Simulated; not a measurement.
# CoBi: magnetic order and moments, part 2 of 4

This session on CoBi sets out to relax the cell, then find which magnetic order is lowest.

DFT PBE, scalar-relativistic, plane waves, PAW for the base; runs at other levels say so in their headings and inputs. The steps go on from the part before. Steps at another level of theory say so in their titles or inputs.

## Step 5: Magnetic start: large parallel starting moments

input.yaml

```yaml
crystal:
  lattice:
    - [0.0, 2.936253866, 2.936253866]
    - [2.936253866, 0.0, 2.936253866]
    - [2.936253866, 2.936253866, 0.0]
  atoms:
    - { symbol: Co, position: [0.0, 0.0, 0.0], spin: 3.5 }
    - { symbol: Bi, position: [0.25, 0.25, 0.25] }
basis:
  ecutwfc: 420
kpoints:
  mp_grid: { grid: [12, 12, 12] }
hamiltonian:
  xc: pbe
scf:
  occupations: { method: gaussian, width: 0.1 }
  lower_state_search: "off"
output:
  forces: true
  stress: true
  eigenvalues: true
  populations: true
  write_density: true
  write_potential: true
  elf: true
  volumetric_format: npy
magnetization:
  spin_polarized: true
```

The run is started by

```sh
dft run input.yaml --threads 1 --pin off --max-ram 2560MiB --backend cpu --events-out ev --progress --plain --runs-dir out
```

Output:

```text
Warning: RAYON_NUM_THREADS=1 ignored (pool sized by the plan → 1); use --threads N
Engine: dft, aarch64-unknown-linux-gnu
Pseudopotentials: kind: paw
Pseudopotential: Co, paw, valence charge 17, recommended cutoff 420 eV (normal), Co.paw
Pseudopotential: Bi, paw, valence charge 15, recommended cutoff 420 eV (normal), Bi.paw
Functional definition: PBE
  parameter kappa = 0.804
  parameter beta = 0.06672455060314922
  exchange = pbe_x(kappa = kappa, mu = beta*pi^2/3)
  correlation = pbe_c(beta = beta)
Crystal: 2 atoms, lattice volume = 50.630 Å³
Basis set: ecut = 420 eV, 965 PW (Γ), exchange–correlation on 60×60×60 points (8 copies of the dense FFT grid, shifted against one another)
Bands: 22, of which v1, the nominal top of the filled ones, is band 16 counted from 1 (15 counted from 0)
Symmetry: 24 space group operations
Space group: F-43m (ITA 216), of the structure as read, at distance tolerance 3.7e-5 Å
Magnetic group: BNS 216.74 (UNI 1576), of the structure as read, at distance tolerance 3.7e-5 Å
k-points: 72 of 1728 (time reversal used)
Non-local potential: Co, projectors of the file, l = 0: 3, l = 1: 2, l = 2: 3, l = 3: 1
Non-local potential: Bi, projectors of the file, l = 0: 2, l = 1: 2, l = 2: 2, l = 3: 2
PAW form: soft (Blöchl's): semilocal exchange-correlation on the pseudo side does not see the compensation charge
PAW one-centre angular grid: Co, 590 points (default); XC on 64 Gauss nodes
PAW one-centre angular grid: Bi, 590 points (default); XC on 64 Gauss nodes
Initial density: superposition of atomic densities (chi_scale 0.1, normalization cell)
Starting moments: Σ|m| = 3.5 μB on 1 of 2 sites
Initial wavefunctions: pseudopotential atomic-orbital guess
Functional: x = pbe(κ = 0.804, μ = 0.2195149727645171), c = pbe(β = 0.06672455060314922)
SCF iter   1: F=—  HF=-17521.839611 eV  |F-HF|=—  |Δ(HF+E_count)|=         —  Δρ=2.53e-1 (↑5.96e-2 ↓2.53e-1)  dr2=1.91e1  dr2_m=1.10e1  M=0.734 μB ∫|m|=0.983 μB  β_m=0.30  ethr=3.10e-3  ⟨swp⟩=5.8  Hψ=13392  notcnv=0
preconditioner: auto → Kerker (q_TF=auto, 2.527 Å⁻¹)  [metal: Δε(μ)=0.066 eV  Ē_g=16.721 eV  σ=0.100 eV  W_gap=0.34  n_scr=14 (ndim 8)  ℏωp=25.6 eV  f_vac=0.004  D(μ)=1.39/eV (n_scr^D=14)]
spin=Collinear: Kerker preconditioning applied to the charge; magnetization (m = ρ↑ − ρ↓) channel mixes plain (no charge-response kernel on spin).
SCF iter   2: F=—  HF=-17521.478458 eV  |F-HF|=—  |Δ(HF+E_count)|=   3.61e-1  Δρ=1.09e-1 (↑1.09e-1 ↓4.02e-2)  dr2=5.42e0  dr2_m=7.02e-1  M=1.984 μB ∫|m|=2.140 μB  β_m=0.30  ethr=3.10e-3  ⟨swp⟩=3.3  Hψ=7986  notcnv=0  defer=210
SCF iter   3: F=—  HF=-17520.995739 eV  |F-HF|=—  |Δ(HF+E_count)|=   4.83e-1  Δρ=7.79e-2 (↑5.98e-2 ↓7.79e-2)  dr2=8.54e-1  dr2_m=2.13e0  M=1.181 μB ∫|m|=1.500 μB  β_m=0.30  ethr=3.10e-3  ⟨swp⟩=2.2  Hψ=6613  notcnv=0  defer=170
SCF iter   4: F=—  HF=-17521.402549 eV  |F-HF|=—  |Δ(HF+E_count)|=   4.07e-1  Δρ=5.77e-2 (↑5.77e-2 ↓3.72e-2)  dr2=4.71e0  dr2_m=6.66e-2  M=1.870 μB ∫|m|=2.047 μB  β_m=1.00  ethr=2.67e-3  ⟨swp⟩=3.4  Hψ=6436  notcnv=0  defer=188
SCF iter   5: F=—  HF=-17521.015556 eV  |F-HF|=—  |Δ(HF+E_count)|=   3.87e-1  Δρ=3.43e-2 (↑3.43e-2 ↓3.00e-2)  dr2=2.19e-2  dr2_m=4.77e-1  M=1.268 μB ∫|m|=1.596 μB  β_m=0.30  ethr=2.67e-3  ⟨swp⟩=2.2  Hψ=4957  notcnv=0  defer=176
SCF iter   6: F=—  HF=-17521.062273 eV  |F-HF|=—  |Δ(HF+E_count)|=   4.67e-2  Δρ=2.98e-2 (↑2.98e-2 ↓2.14e-2)  dr2=5.19e-2  dr2_m=3.02e-1  M=1.229 μB ∫|m|=1.553 μB  β_m=0.30  ethr=6.83e-5  ⟨swp⟩=2.0  Hψ=6097  notcnv=0  defer=175
SCF iter   7: F=—  HF=-17521.089095 eV  |F-HF|=—  |Δ(HF+E_count)|=   2.68e-2  Δρ=3.32e-2 (↑2.19e-2 ↓3.32e-2)  dr2=5.39e-2  dr2_m=3.51e-1  M=1.074 μB ∫|m|=1.410 μB  β_m=0.30  ethr=6.83e-5  ⟨swp⟩=2.0  Hψ=4169  notcnv=0  defer=175
Mixer restart at iter 7: flushing history
spin-set hold released at iteration 7 (site moments contracting): the magnetisation degrees of freedom join the quasi-Newton model from the next iteration; the mixer history was flushed
SCF iter   8: F=—  HF=-17521.116191 eV  |F-HF|=—  |Δ(HF+E_count)|=   2.71e-2  Δρ=2.27e-2 (↑2.24e-2 ↓2.27e-2)  dr2=1.48e-3  dr2_m=2.36e-1  M=1.038 μB ∫|m|=1.364 μB  β_m=0.65  ethr=6.83e-5  ⟨swp⟩=2.0  Hψ=4507  notcnv=0  defer=179
SCF iter   9: F=—  HF=-17521.363497 eV  |F-HF|=—  |Δ(HF+E_count)|=   2.47e-1  Δρ=6.67e-2 (↑1.51e-2 ↓6.67e-2)  dr2=2.43e0  dr2_m=3.28e-1  M=0.583 μB ∫|m|=0.903 μB  β_m=0.61  ethr=4.64e-6  ⟨swp⟩=3.8  Hψ=8244  notcnv=0  defer=188
SCF iter  10: F=—  HF=-17521.208146 eV  |F-HF|=—  |Δ(HF+E_count)|=   1.55e-1  Δρ=1.61e-2 (↑1.61e-2 ↓6.03e-3)  dr2=1.64e-1  dr2_m=1.24e-2  M=0.578 μB ∫|m|=0.810 μB  β_m=0.82  ethr=4.64e-6  ⟨swp⟩=3.8  Hψ=9101  notcnv=0  defer=191
SCF iter  11: F=—  HF=-17521.227474 eV  |F-HF|=—  |Δ(HF+E_count)|=   1.93e-2  Δρ=1.26e-2 (↑1.26e-2 ↓1.17e-2)  dr2=2.20e-1  dr2_m=6.30e-4  M=0.395 μB ∫|m|=0.544 μB  β_m=0.91  ethr=4.64e-6  ⟨swp⟩=2.1  Hψ=6218  notcnv=0  defer=188
SCF iter  12: F=—  HF=-17521.218475 eV  |F-HF|=—  |Δ(HF+E_count)|=   9.00e-3  Δρ=1.67e-3 (↑1.05e-3 ↓1.67e-3)  dr2=1.35e-3  dr2_m=3.91e-4  M=0.178 μB ∫|m|=0.245 μB  β_m=0.96  ethr=4.64e-6  ⟨swp⟩=2.5  Hψ=6173  notcnv=0  defer=188
SCF iter  13: F=—  HF=-17521.219681 eV  |F-HF|=—  |Δ(HF+E_count)|=   1.21e-3  Δρ=3.01e-3 (↑9.57e-4 ↓3.01e-3)  dr2=5.52e-3  dr2_m=5.86e-4  M=0.174 μB ∫|m|=0.236 μB  β_m=0.98  ethr=4.21e-6  ⟨swp⟩=2.5  Hψ=5041  notcnv=0  defer=174  recentre
SCF iter  14: F=—  HF=-17521.219953 eV  |F-HF|=—  |Δ(HF+E_count)|=   2.72e-4  Δρ=1.29e-3 (↑1.29e-3 ↓3.98e-4)  dr2=3.72e-4  dr2_m=3.27e-4  M=0.141 μB ∫|m|=0.185 μB  β_m=0.99  ethr=4.21e-6  ⟨swp⟩=2.3  Hψ=4578  notcnv=0  defer=174
SCF iter  15: F=—  HF=-17521.220346 eV  |F-HF|=—  |Δ(HF+E_count)|=   3.93e-4  Δρ=1.17e-3 (↑1.17e-3 ↓1.74e-4)  dr2=7.33e-4  dr2_m=1.25e-4  M=0.098 μB ∫|m|=0.127 μB  β_m=0.99  ethr=1.16e-6  ⟨swp⟩=2.0  Hψ=3957  notcnv=0  defer=174
SCF iter  16: F=—  HF=-17521.220529 eV  |F-HF|=—  |Δ(HF+E_count)|=   1.83e-4  Δρ=5.01e-4 (↑5.01e-4 ↓1.72e-4)  dr2=1.98e-4  dr2_m=1.32e-5  M=0.037 μB ∫|m|=0.048 μB  β_m=0.95  ethr=1.16e-6  ⟨swp⟩=2.3  Hψ=4424  notcnv=0  defer=174
SCF iter  17: F=—  HF=-17521.220551 eV  |F-HF|=—  |Δ(HF+E_count)|=   2.20e-5  Δρ=1.34e-4 (↑1.34e-4 ↓6.49e-5)  dr2=1.82e-5  dr2_m=5.94e-7  M=0.007 μB ∫|m|=0.010 μB  β_m=0.91  ethr=6.18e-7  ⟨swp⟩=2.0  Hψ=3874  notcnv=0  defer=174
SCF iter  18: F=—  HF=-17521.220547 eV  |F-HF|=—  |Δ(HF+E_count)|=   4.13e-6  Δρ=2.82e-5 (↑8.74e-6 ↓2.82e-5)  dr2=4.73e-7  dr2_m=1.02e-7  M=-0.003 μB ∫|m|=0.004 μB  β_m=0.95  ethr=5.68e-8  ⟨swp⟩=2.0  Hψ=3914  notcnv=0  defer=174
SCF iter  19: F=—  HF=-17521.220547 eV  |F-HF|=—  |Δ(HF+E_count)|=   2.46e-7  Δρ=1.75e-5 (↑1.75e-5 ↓5.87e-6)  dr2=1.23e-7  dr2_m=5.05e-8  M=-0.002 μB ∫|m|=0.003 μB  β_m=0.98  ethr=1.48e-9  ⟨swp⟩=2.0  Hψ=3918  notcnv=0  defer=174
SCF iter  20: F=-17521.220547 eV  HF=-17521.220548 eV  |F-HF|=8.28e-8  |Δ(HF+E_count)|=   1.24e-7  Δρ=7.70e-6 (↑7.70e-6 ↓7.54e-6)  dr2=9.12e-8  dr2_m=2.39e-11  M=-0.000 μB ∫|m|=0.000 μB  ethr=3.13e-10  ⟨swp⟩=14.5  Hψ=23974  notcnv=0
WARN: the starting moments were not kept: the SCF closed with an absolute magnetisation of 9.9e-5 μB, where they sum to 3.5 μB in size (1 site). That is at most 0.1 of that sum. Measured as dr2_m measures the in/out step, that magnetisation stands 1.6e-8 eV from none, at or under the dr2_threshold of 1.0e-7 eV: it is no larger than a step whose dr2_m would equal this threshold. The system may hold no moment; this SCF shows only that its start led to no more than that. To try another start: raise the starting moments (crystal.atoms[].spin, magnetization.per_species, magnetization.initial_magnetization, or on a non-collinear deck that types none of these the spinor_matrix: blocks that start its atoms; where the total moment is fixed, keep their sum and leave initial_magnetization as it is; typed ones take the place of any that the run laid by itself, positive ones on a crystal's lanthanoids without a Hubbard term where scf.initial_density.shell_occupations: [] is typed) or, if the notice of its spin-set hold's release reads "site moments contracting" or "site moments show no strong build", lengthen the hold (scf.mixing.spin_hold: { on: { confirm: 4 } }). Each may lead to a state that holds a moment. A second SCF, from the converged charge density, with the starting moments and any scf.initial_density.shell_occupations laid on it anew, would have followed, and was not run: the deck does not ask for one (magnetization.retry_lost_moments is false, the default). To let it run, set magnetization.retry_lost_moments: true and run the deck again, where that key's refused combinations let it; where memory then withholds it, that run's warning says so.
SCF 1 converged in 20 iterations: F = -17521.220547 eV  dr2 = 9.12e-8
SCF converged after 20 iterations
Magnetization: -0.0001 μB (16.0000 up, 16.0000 down)
Absolute magnetization: 0.0001 μB (∫|ρ↑−ρ↓|, with the PAW one-centre terms)
Spin contamination: 0.0000 ħ² per cell (⟨S²⟩ above its minimum at these occupations)
Per-site moments (μB) at R_I (Å): [(-8.242972944315888e-5, 1.048934056465461), (4.049165673079862e-6, 1.048934056465461)]
Free energy (F): -17521.220547 eV
Harris-Foulkes:  -17521.220548 eV  (|F-HF|=8.28e-8)
Internal energy: -17521.209230 eV  (E = F + TS)
E sigma→0 (E₀):  -17521.214889 eV
Entropy (-TS):   -0.011317 eV (-5.659 meV/atom)
Fermi energy:    9.980399 eV
--- Per-component energies (eV) ---
  E_band       = -476.888501
  E_kinetic    = 758.399541
  E_local      = -5712.721235  (includes V_loc(G=0)·N_el)
  E_nonlocal   = 1023.462001
  E_hartree    = 2294.646084
  E_xc         = -307.264069
  E_vxc        = -345.641733  (∫ρ·V_xc dr)
  E_paw        = -12187.037297  (= ΣΔE_a)
  E_vpaw       = -789.654574  (= ΣTr[D̂ρ^β])
  E_aug_tail   = -0.000344  (compensation charges beyond the density's cutoff)
  E_ewald      = -3390.693912
  E_smearing   = -0.011317  (= −TS)
  E_closure    = 0.000000  (closes the sum)
  Σ components = -17521.220547   (vs F -17521.220547, Δ=0.00e0)
--- Forces (eV/Å), atoms counted from 1 ---
  atom   1  Co    -0.00000000     0.00000000     0.00000000
  atom   2  Bi    -0.00000000     0.00000000     0.00000000
  max |Σ_I F_I| component: 2.22e-16 eV/Å
--- Stress (GPa, compression-positive) ---
       -0.009701       0.000000       0.000000
       -0.000000      -0.009701      -0.000000
        0.000000      -0.000000      -0.009701
  P = ⅓ Tr σ = -0.0097 GPa (-0.097 kbar)
--- Band table (eV; the first three rows and the last of 144) ---
  k-point 0 ↑: bands = ["-84.1092", "-47.4546", "-47.4546", "-47.4546", "-12.3764", "-12.3764", "-12.3764", "-12.3233", "-12.3233", "-1.8289", "8.0112", "8.0112", "8.0112", "9.2219", "9.2219", "13.8076", "13.8586", "13.8586", "13.8586", "16.6768", "16.6768", "16.6768"]
  k-point 1 ↑: bands = ["-84.1092", "-47.4547", "-47.4546", "-47.4546", "-12.3764", "-12.3754", "-12.3754", "-12.3231", "-12.3231", "-1.7669", "7.9004", "8.0246", "8.0246", "9.2147", "9.2147", "12.6406", "13.6788", "13.6788", "14.6032", "16.8731", "16.8848", "16.8848"]
  k-point 2 ↑: bands = ["-84.1092", "-47.4547", "-47.4546", "-47.4546", "-12.3763", "-12.3730", "-12.3730", "-12.3224", "-12.3224", "-1.5888", "7.5731", "8.0593", "8.0593", "9.1996", "9.1996", "11.4280", "13.2787", "13.2787", "14.7658", "17.2917", "17.2917", "17.6180"]
  k-point 71 ↓: bands = ["-84.1094", "-47.4551", "-47.4549", "-47.4548", "-12.3728", "-12.3701", "-12.3478", "-12.3271", "-12.3125", "-0.2263", "6.7297", "7.0140", "8.3989", "8.9566", "9.2061", "9.3069", "9.5996", "10.2541", "17.0761", "17.7016", "17.9868", "18.4254"]
--- Löwdin populations: 2 sites ---
  site symbol       q [e]    m [muB]
     0     Co     16.7257    -0.0001
     1     Bi     15.0887     0.0000
  spilling = 0.005801 (of n_electrons = 32.000000)
```

Run time: 35 s. Hardware: 1 thread of Arm Neoverse V1, shared host; peak memory 0.42 GiB.

Site by site:

| atom | Löwdin electrons |
| --- | --- |
| Co1 | 16.73 |
| Bi2 | 15.09 |

The Löwdin counts miss 0.19 of the 32 electrons, which the atomic orbitals do not span, so they are no charges.

The maps below are laid out on this run's own conventional cell (a, b, c = 5.873, 5.873, 5.873 Å).

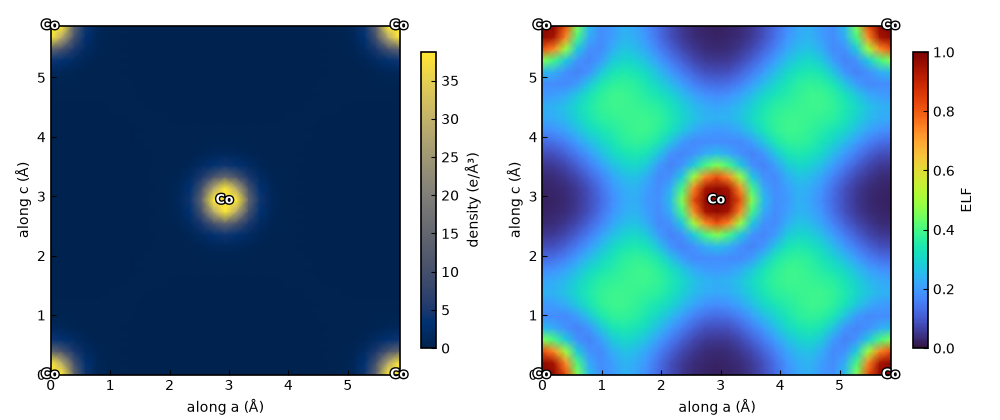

Density (left) and ELF (right) in a lattice plane of the grid's cell (edges 5.87 and 5.87 Å, at 0.000 of the third edge), which holds Co. Only atoms in the plane are labelled; the density scale stops at 38.73 e/Å³. Both are smooth fields of the valence electrons: close to the nuclei they are not physical.

Read-out: -8760.6074 eV/atom at zero smearing, pressure -0.01 GPa and no gap on the mesh. The moments have vanished. The log warns that the starting moments were lost.

(Part 2 of 4 ends here.)
